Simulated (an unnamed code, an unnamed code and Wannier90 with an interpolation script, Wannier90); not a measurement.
# G0W0 band structure of MgO (Fm-3m), part 2 of 3

Aim: the G0W0 bands of MgO (Fm-3m) along the symmetry lines, with the gap off the mesh.

unnamed code; LDA, Wannier functions and G0W0, plane waves, PAW. Known limits of the many-body steps: not at the basis limit.

So far. Step 2 (LDA bands): The gap is direct, at Γ.

The database entry behind the starting cell lists a temperature of 1305 K, so it need not match the best structure at ambient conditions.

### 4. Wannier functions by Wannier90 (Mg:3s O:2p) on 10×10×10

Localised functions give a small Hamiltonian that interpolates between mesh points at no cost.

This step: maximally localised Wannier functions from the overlaps of LDA states (plane waves, PAW).

w.win reads:

```
num_iter = 1200
conv_tol = 1.0e-8
conv_window = 5
dis_num_iter = 4000
dis_conv_tol = 1.0e-8
dis_mix_ratio = 0.7
write_hr = true
use_ws_distance = false
num_print_cycles = 50
! dft wannier90 interface
! projections by site (counted from 0) and shell: 0 3S, 1 2P
! states of the run's bands (counted from 1): 1-11
num_bands = 11
num_wann  = 4
dis_win_min = 2.6
dis_win_max = 20.75
dis_froz_min = 2.6
dis_froz_max = 12.03
guiding_centres = true

begin unit_cell_cart
Ang
                      0.0                  2.13515                  2.13515
                  2.13515                      0.0                  2.13515
                  2.13515                  2.13515                      0.0
end unit_cell_cart

begin atoms_frac
Mg                       0.0                      0.0                      0.0
O                        0.5                      0.5                      0.5
end atoms_frac

mp_grid = 10 10 10

[... the mesh's points ...]
```

The run is started by

```sh
$ OMP_NUM_THREADS=1 mpirun -n 8 wannier90.x w > wannier90.x.log
```

Numbers of over 12 decimals in the logs are rounded to 6 here.

What it wrote:

```text
TEM
                                    ------

                              Lattice Vectors (Ang)
                    a_1     0.000000   2.135150   2.135150
                    a_2     2.135150   0.000000   2.135150
                    a_3     2.135150   2.135150   0.000000

                   Unit Cell Volume:      19.46772  (Ang^3)

                        Reciprocal-Space Vectors (Ang^-1)
                    b_1    -1.471369   1.471369   1.471369
                    b_2     1.471369  -1.471369   1.471369
                    b_3     1.471369   1.471369  -1.471369

 *----------------------------------------------------------------------------*
 |   Site       Fractional Coordinate          Cartesian Coordinate (Ang)     |
 +----------------------------------------------------------------------------+
 | mg   1   0.00000   0.00000   0.00000   |    0.00000   0.00000   0.00000    |
 | o    1   0.50000   0.50000   0.50000   |    2.13515   2.13515   2.13515    |
 *----------------------------------------------------------------------------*
                                ------------
                                K-POINT GRID
                                ------------

             Grid size = 10 x 10 x 10      Total points = 1000

 *---------------------------------- MAIN ------------------------------------*
 |  Number of Wannier Functions               :                 4             |
 |  Number of Objective Wannier Functions     :                 4             |
 |  Number of input Bloch states              :                11             |
 |  Output verbosity (1=low, 5=high)          :                 1             |
 |  Timing Level (1=low, 5=high)              :                 1             |
 |  Optimisation (0=memory, 3=speed)          :                 3             |
 |  Length Unit                               :               Ang             |
 |  Post-processing setup (write *.nnkp)      :                 F             |
 |  Using Gamma-only branch of algorithms     :                 F             |
 *----------------------------------------------------------------------------*
 *------------------------------- WANNIERISE ---------------------------------*
 |  Total number of iterations                :              1200             |
 |  Number of CG steps before reset           :                 5             |
 |  Trial step length for line search         :             2.000             |
 |  Convergence tolerence                     :         0.100E-07             |
 |  Convergence window                        :                 5             |
 |  Iterations between writing output         :                50             |
 |  Iterations between backing up to disk     :               100             |
 |  Write r^2_nm to file                      :                 F             |
 |  Write xyz WF centres to file              :                 F             |
 |  Write on-site energies <0n|H|0n> to file  :                 F             |
 |  Use guiding centre to control phases      :                 T             |
 |  Use phases for initial projections        :                 F             |
 |  Iterations before starting guiding centres:                 0             |
 |  Iterations between using guiding centres  :                 1             |
 *----------------------------------------------------------------------------*
 *------------------------------- DISENTANGLE --------------------------------*
 |  Using band disentanglement                :                 T             |
 |  Total number of iterations                :              4000             |
 |  Mixing ratio                              :             0.700             |
 |  Convergence tolerence                     :         1.000E-08             |
 |  Convergence window                        :                 3             |
 *----------------------------------------------------------------------------*
 *-------------------------------- PLOTTING ----------------------------------*
 |  Plotting Hamiltonian in WF basis          :                 T             |
 *----------------------------------------------------------------------------*

 *---------------------------------- K-MESH ----------------------------------*
 +----------------------------------------------------------------------------+
 |                    Distance to Nearest-Neighbour Shells                    |
 |                    ------------------------------------                    |
 |          Shell             Distance (Ang^-1)          Multiplicity         |
 |          -----             -----------------          ------------         |
 |             1                   0.254849                      8            |
 |             2                   0.294274                      6            |
 |             3                   0.416166                     12            |
 |             4                   0.487998                     24            |
 |             5                   0.509697                      8            |
 |             6                   0.588547                      6            |
 |             7                   0.641355                     24            |
 |             8                   0.658016                     24            |
[...]
|                           b_k Directions (Ang^-1)                          |
 |                           -----------------------                          |
 |            No.           x           y           z                         |
 |            ---        --------------------------------                     |
 |             1         0.147137    0.147137   -0.147137                     |
 |             2         0.147137   -0.147137    0.147137                     |
 |             3        -0.147137    0.147137    0.147137                     |
 |             4         0.147137    0.147137    0.147137                     |
 +----------------------------------------------------------------------------+

 Starting a new Wannier90 calculation ...

 Reading overlaps from w.mmn    : dft wannier90 interface

 Reading projections from w.amn : dft wannier90 interface

 *------------------------------- DISENTANGLE --------------------------------*
 +----------------------------------------------------------------------------+
 |                              Energy  Windows                               |
 |                              ---------------                               |
 |                   Outer:    2.60000  to   20.75000  (eV)                   |
 |                   Inner:    2.60000  to   12.03000  (eV)                   |
 +----------------------------------------------------------------------------+
   Number of target bands to extract:    4

                   Unitarised projection of Wannier functions
                   ------------------------------------------
   A_mn = <psi_m|g_n> --> S = A.A^+ --> U = S^-1/2.A
   In dis_project... done
   Using an inner window (linner = T)
   In dis_proj_froz... done

                   Extraction of optimally-connected subspace
                   ------------------------------------------
 +---------------------------------------------------------------------+<-- DIS
 |  Iter     Omega_I(i-1)      Omega_I(i)      Delta (frac.)           |<-- DIS
 +---------------------------------------------------------------------+<-- DIS
       1       5.76055388       5.70392151       9.929E-03              <-- DIS
       2       5.71571471       5.68586888       5.249E-03              <-- DIS
       3       5.69342394       5.67954398       2.444E-03              <-- DIS
      50       5.67314505       5.67314497       1.434E-08              <-- DIS

             <<<      Delta < 1.000E-08  over  3 iterations     >>>
             <<< Disentanglement convergence criteria satisfied >>>

        Final Omega_I     5.67314497 (Ang^2)

 +----------------------------------------------------------------------------+

 Writing checkpoint file w.chk... done

 *------------------------------- WANNIERISE ---------------------------------*
 +--------------------------------------------------------------------+<-- CONV
 | Iter  Delta Spread     RMS Gradient      Spread (Ang^2)      Time  |<-- CONV
 +--------------------------------------------------------------------+<-- CONV

 ------------------------------------------------------------------------------
 Initial State
  WF centre and spread    1  (  0.000000,  0.000000,  0.000000 )     3.06104750
  WF centre and spread    2  (  2.135150,  2.135150,  2.135150 )     0.95808463
  WF centre and spread    3  (  2.135150,  2.135150,  2.135150 )     0.95808463
  WF centre and spread    4  (  2.135150,  2.135150,  2.135150 )     0.95808463
  Sum of centres and spreads (  6.405450,  6.405450,  6.405450 )     5.93530138

      0     0.594E+01     0.0000000000        5.9353013814       0.22  <-- CONV
        O_D=      0.0000000 O_OD=      0.2621564 O_TOT=      5.9353014 <-- SPRD
 ------------------------------------------------------------------------------
 Cycle:      1
  WF centre and spread    1  (  0.000000,  0.000000,  0.000000 )     3.10720177
  WF centre and spread    2  (  2.135150,  2.135150,  2.135150 )     0.93086766
  WF centre and spread    3  (  2.135150,  2.135150,  2.135150 )     0.93086766
  WF centre and spread    4  (  2.135150,  2.135150,  2.135150 )     0.93086766
  Sum of centres and spreads (  6.405450,  6.405450,  6.405450 )     5.89980476

      1    -0.355E-01     0.0538277361        5.8998047581       0.23  <-- CONV
        O_D=      0.0000000 O_OD=      0.2266598 O_TOT=      5.8998048 <-- SPRD
 Delta: O_D=  0.1470069E-20 O_OD= -0.3549662E-01 O_TOT= -0.3549662E-01 <-- DLTA
 ------------------------------------------------------------------------------

             <<<     Delta < 1.000E-08  over  5 iterations     >>>
             <<< Wannierisation convergence criteria satisfied >>>

 Final State
  WF centre and spread    1  (  0.000000,  0.000000,  0.000000 )     3.22039783
  WF centre and spread    2  (  2.135150,  2.135150,  2.135150 )     0.86717692
  WF centre and spread    3  (  2.135150,  2.135150,  2.135150 )     0.86717692
  WF centre and spread    4  (  2.135150,  2.135150,  2.135150 )     0.86717692
  Sum of centres and spreads (  6.405450,  6.405450,  6.405450 )     5.82192859

         Spreads (Ang^2)       Omega I      =     5.673144969
        ================       Omega D      =     0.000000000
                               Omega OD     =     0.148783623
    Final Spread (Ang^2)       Omega Total  =     5.821928592
 ------------------------------------------------------------------------------

 Writing checkpoint file w.chk... done

 *---------------------------------------------------------------------------*
 |                               PLOTTING                                    |
 *---------------------------------------------------------------------------*

 All done: wannier90 exiting
```

Numbers from this step:

- gauge-invariant spread: 5.673 Å²
- diagonal spread: 0 Å²
- off-diagonal spread: 0.1488 Å²
- total spread: 5.822 Å²
- disentanglement steps: 54
- r.m.s. interpolation error: 6.67e-4 eV
- r.m.s. error near the gap: 6.03e-4 eV

Near the gap the model misses directly solved bands by 0.6 meV r.m.s. and by 3 meV at most in the window tested. This tests the starting bands, not the corrections carried with them.

Wannier functions, by row:

| function | x (Å) | y (Å) | z (Å) | spread (Å²) | nearest atom | distance (Å) |
| --- | --- | --- | --- | --- | --- | --- |
| 1 | 0 | 0 | 0 | 3.22 | Mg1 | 0 |
| 2 | 2.135 | 2.135 | 2.135 | 0.867 | O2 | 0 |
| 3 | 2.135 | 2.135 | 2.135 | 0.867 | O2 | 0 |
| 4 | 2.135 | 2.135 | 2.135 | 0.867 | O2 | 0 |

Frozen up to 4.77 eV; above it the model need not follow the bands. The electronic bands at the labelled points (eV, zero at the valence-band top):

| point | band 6 | band 7 | band 8 | band 9 |
| --- | --- | --- | --- | --- |
| Γ | 0.00 | 0.00 | 0.00 | 4.27 |
| X | -3.95 | -1.31 | -1.31 | 9.27 |
| U | -3.38 | -2.64 | -1.10 | 11.00 |
| jump to K | -3.38 | -2.64 | -1.10 | 11.00 |
| Γ | 0.00 | 0.00 | 0.00 | 4.27 |
| L | -4.51 | -0.62 | -0.62 | 11.94 |
| W | -2.86 | -2.86 | -1.73 | 11.38 |
| X | -3.95 | -1.31 | -1.31 | 9.27 |

The same for Kohn-Sham, solved directly:

| point | band 6 | band 7 | band 8 | band 9 |
| --- | --- | --- | --- | --- |
| Γ | 0.00 | 0.00 | 0.00 | 4.27 |
| X | -3.95 | -1.31 | -1.31 | 8.88 |
| U | -3.38 | -2.64 | -1.10 | 9.69 |
| K | -3.38 | -2.64 | -1.10 | 9.69 |
| Γ | 0.00 | 0.00 | 0.00 | 4.27 |
| L | -4.51 | -0.62 | -0.62 | 7.49 |
| W | -2.86 | -2.86 | -1.73 | 11.18 |
| X | -3.95 | -1.31 | -1.31 | 8.88 |

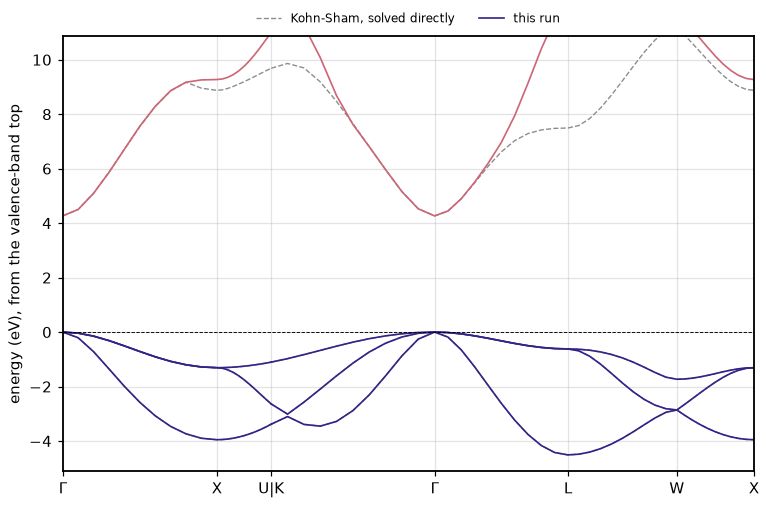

Electronic bands along the path; lines of filled and empty bands in two colours; dashed: Kohn-Sham, solved directly.

### 5. G0W0 at every point of the mesh: 10×10×10 mesh, 89 empty bands, screening to 160 eV

Now the one-shot GW correction: screening in the RPA, then the self-energy of the levels asked for.

This step: G0W0 on LDA, plane waves, PAW.

input.yaml reads:

```yaml
crystal:
  lattice:
    - [0.0, 2.13515, 2.13515]
    - [2.13515, 0.0, 2.13515]
    - [2.13515, 2.13515, 0.0]
  atoms:
    - { symbol: Mg, position: [0.0, 0.0, 0.0] }
    - { symbol: O, position: [0.5, 0.5, 0.5] }
kpoints:
  mp_grid: { grid: [10, 10, 10] }
hamiltonian:
  xc: lda
scf:
  occupations: { method: fixed }
gw:
  n_empty_bands: 89
  ecut_chi: 160.0
  qp_bands: [v3, c1]
  screening: { model: contour_deformation }
```

The run is started by

```sh
$ dft run input.yaml --threads 12 --pin off --max-ram 22118MiB --backend cpu --events-out ev --progress --plain --runs-dir out
```

What it wrote:

```text
[...]
Crystal: 2 atoms, lattice volume = 19.468 Å³
Basis set: ecut = 420 eV, 339 PW (Γ)
Bands: 12, of which v1, the nominal top of the filled ones, is band 8 counted from 1 (7 counted from 0)
Symmetry: 48 space group operations
[...]
k-points: 47 of 1000
[...]
SCF iter   1: F=—  HF=-2460.025036 eV  |F-HF|=—  |Δ(HF+E_count)|=         —  Δρ=1.67e-2  dr2=4.41e-2  ethr=1.77e-3  ⟨swp⟩=4.5  Hψ=2970  notcnv=0  defer=70
[...]
SCF iter   6: F=-2460.008253 eV  HF=-2460.008253 eV  |F-HF|=1.93e-10  |Δ(HF+E_count)|=   9.83e-8  Δρ=2.51e-6  dr2=6.43e-10  ethr=6.25e-10  ⟨swp⟩=3.7  Hψ=1850  notcnv=0
SCF 1 converged in 6 iterations: F = -2460.008253 eV  dr2 = 6.43e-10
[...]
G₀W₀ screening: q 1/47
[... further progress lines ...]
[...]
SCF converged after 6 iterations
Free energy (F): -2460.008253 eV
[...]
Internal energy: -2460.008253 eV  (E = F + TS)
E sigma→0 (E₀):  -2460.008253 eV
Fermi energy:    7.261425 eV
[...]
--- Band table (eV; the first three rows and the last of 47) ---
  k-point 0: bands = [... 4 lower, -9.5332, 7.2614, 7.2614, 7.2614, 11.5271, 22.5799, 22.5799, 22.5799]
  k-point 1: bands = [... 4 lower, -9.4278, 6.6075, 7.1958, 7.1958, 12.1569, 21.3609, 22.8012, 22.8012]
  k-point 2: bands = [... 4 lower, -9.1383, 5.3133, 7.0344, 7.0344, 13.3398, 19.8521, 23.2212, 23.2212]
  k-point 46: bands = [... 4 lower, -7.9826, 4.0309, 4.8129, 5.5686, 17.8672, 18.3461, 18.9252, 22.3790]
--- G₀W₀: contour deformation, 6 samples at zero and on the imaginary axis and 4 off it, 1000 q-points, 89 empty bands' worth ---
  eigenvalues of the whole cell's RPA ε∞ on this k-mesh (on a slab, of 1 + 4πα/V) = 3.1580, 3.1580, 3.1580; static W/v taken at q = 0 is 0.316660
  bands read: the sum over 97 bands ends inside a degenerate multiplet in 6 slots, whose members it reads at an even weight; the widest, k=0: bands 96 to 98 (counted from 1) at 2/3 each
    ik  band        ε_KS         Σx   Σc(E_QP)       V_xc       Z   E_QP_lin       E_QP  E_QP is
     0     6      7.2614   -26.1774     4.0830   -20.9220  0.7816     6.0755     6.0891  root
     0     7      7.2614   -26.1774     4.0830   -20.9220  0.7816     6.0755     6.0891  root
     0     8      7.2614   -26.1774     4.0830   -20.9220  0.7816     6.0755     6.0891  root
     0     9     11.5271   -10.1679    -3.6201   -15.0555  0.8416    12.8039    12.7946  root
     1     6      6.6075   -25.0908     3.9818   -19.8919  0.7822     5.3749     5.3906  root
     1     7      7.1958   -26.1144     4.1002   -20.8327  0.7813     6.0004     6.0144  root
     1     8      7.1958   -26.1144     4.1002   -20.8327  0.7813     6.0004     6.0144  root
     1     9     12.1569   -10.9138    -3.5650   -15.7870  0.8355    13.4754    13.4651  root
     2     6      5.3133   -23.9552     4.1320   -18.4710  0.7771     3.9381     3.9611  root
     2     7      7.0344   -25.9529     4.1409   -20.6038  0.7806     5.8112     5.8262  root
     2     8      7.0344   -25.9529     4.1409   -20.6038  0.7806     5.8112     5.8262  root
     2     9     13.3398   -10.8941    -3.7880   -16.1064  0.8297    14.7783    14.7641  root
     3     6      4.0309   -23.1864     4.4146   -17.3020  0.7674     2.5265     2.5611  root
     3     7      6.8444   -25.7701     4.1847   -20.3483  0.7798     5.5912     5.6074  root
[...]
45     9     17.9875    -7.9733    -4.7457   -14.3459  0.8154    19.6440    19.6143  root
    46     6      4.0309   -23.3371     4.5357   -17.2871  0.7670     2.4804     2.5166  root
    46     7      4.8129   -23.8514     4.4017   -17.9934  0.7725     3.3274     3.3566  root
    46     8      5.5686   -24.4875     4.2959   -18.8138  0.7757     4.1673     4.1908  root
    46     9     17.8672    -6.9369    -4.6425   -13.1259  0.8228    19.4384    19.4138  root
```

Run time: 3.7 min. Hardware: 12 threads; peak memory 0.41 GiB.

This step gave:

```yaml
bands_summed: 97
rpa_eps_infinity_on_this_mesh_eigenvalues: 3.158, 3.158, 3.158
plane_waves_in_the_screening_matrix: 89
q_points_in_the_mesh: 1000
g0w0_gap_on_the_mesh: 6.706 eV
k_of_the_valence_top: 0, 0, 0
k_of_the_conduction_bottom: 0, 0, 0
starting_gap_on_the_mesh: 4.266 eV
z_at_the_valence_top: 0.7816
z_at_the_conduction_bottom: 0.8416
least_direct_g0w0_gap_on_the_computed_points: 6.706 eV
```

The gap on the mesh goes from 4.27 eV to 6.71 eV, a correction of +2.44 eV. Between the two edge states, bare exchange in place of the xc potential would open the gap by 10.14 eV, and correlation takes back 7.70 eV.

(Part 2 of 3 ends here.)

[Paths, hosts, dates, memory and timing lines, banners, echoed tables and standing remarks are left out of the program output.]

[Logs are printed without paths, hosts, clocks, repeated set-up lines and the standing remarks that a program may print on its own settings, such as how far it seeks lower states.]

[Runs of the session that timed out or met a known fault of the program may be left out.]

[Hosts, paths, dates, database ids (printed as entryN), source tags and the programs' standing remarks are cut or masked in the printed files.]
